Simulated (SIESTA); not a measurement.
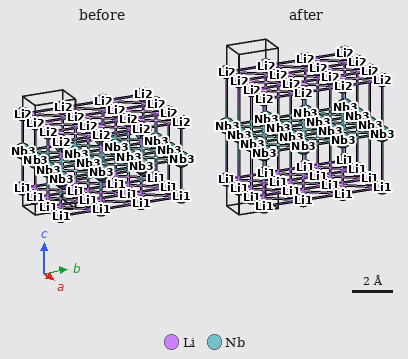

The structure of crystalline Li2Nb (a generated structure, set up in P6/mmm) before (left) and after (right) a relaxation, at one scale.

A ball-and-stick model of the cell of the calculation, repeated 3 × 3 × 1 with one cell outlined, seen slightly off an axis.

The run lets cell and atoms move.

All numbers below come from SIESTA 5.4.2, Kohn-Sham DFT of a periodic cell, LDA, PseudoDojo 0.4 standard, converted to PSML.

Input file:
```
SystemName                      Li2Nb
SystemLabel                     Li2Nb
NumberOfSpecies                 2
NumberOfAtoms                   3
%block ChemicalSpeciesLabel
  1   3 Li
  2  41 Nb
%endblock ChemicalSpeciesLabel

LatticeConstant                 1.0 Ang
%block LatticeVectors
     2.7809289600     0.0000000000     0.0000000000
    -1.3904644800     2.4083551200     0.0000000000
     0.0000000000     0.0000000000     5.5885382400
%endblock LatticeVectors
AtomicCoordinatesFormat         Fractional
%block AtomicCoordinatesAndAtomicSpecies
     0.0000000000     0.0000000000     0.1605760300  1  Li
     0.0000000000     0.0000000000     0.8394239700  1  Li
     0.0000000000     0.0000000000     0.5000000000  2  Nb
%endblock AtomicCoordinatesAndAtomicSpecies

%block kgrid.MonkhorstPack
    8   0   0  0.0
    0   8   0  0.0
    0   0   4  0.0
%endblock kgrid.MonkhorstPack
XC.Functional                   LDA
XC.Authors                      PW92
PAO.BasisSize                   DZP
PAO.EnergyShift                 0.002 Ry
Mesh.Cutoff                     800 Ry
OccupationFunction              FD
ElectronicTemperature           0.05 eV
MaxSCFIterations                120
SCF.MustConverge                false
SCF.Mixer.Method                Pulay
SCF.Mixer.Weight                0.25
SCF.Mixer.History               8
SCF.DM.Tolerance                5.0e-05
SCF.H.Tolerance                 1.0e-03 eV
WriteForces                     true
Charge.Mulliken                 end
MD.TypeOfRun                    Broyden
MD.Steps                        40
MD.MaxForceTol                  0.02 eV/Ang
MD.MaxDispl                     0.1 Ang
WriteCoorStep                   true
AtomCoorFormatOut               Fractional
MD.VariableCell                 true
MD.MaxStressTol                 0.1 GPa
%block PAO.PolarizationScheme
  Li non-perturbative
%endblock PAO.PolarizationScheme
%block PAO.Basis
  Li 3
  n=1 0 1
    2.914
  n=2 0 2
    9.500 0.000
  n=2 1 1
    9.500
%endblock PAO.Basis
```

Run as
```bash
siesta Li2Nb.fdf > Li2Nb.out 2>&1
```

**What changed between the two?**

The energy falls by 1305 meV per atom in 11 geometry steps. The largest force component goes from 3.6 to 0.00083 eV/Å. The pressure goes from 29.49 to 0.01 GPa. The largest moves relative to the cell, 0.038 Å, are those of Li1 and Li2. Li2 goes along −c. Nb stays in place. The drawn cell changes as follows: a = b 2.781 → 2.722 Å (−2.1 %), c 5.589 → 8.185 Å (+46.5 %); the volume changes by +40.4 %. Near-neighbour distances that change, for instance: Li1–Li2 1.795 → 2.704 Å, Li1–Nb3 1.897 → 2.740 Å, Li1–Li1 2.781 → 2.722 Å, Nb3–Nb3 2.781 → 2.722 Å. The space group stays P6/mmm (No. 191).

Timing: the LDA cell relaxation behind this (3 atoms in its input) took 24 min (wall time) on one thread of Arm Neoverse V1. The host was shared, so the time is rough.
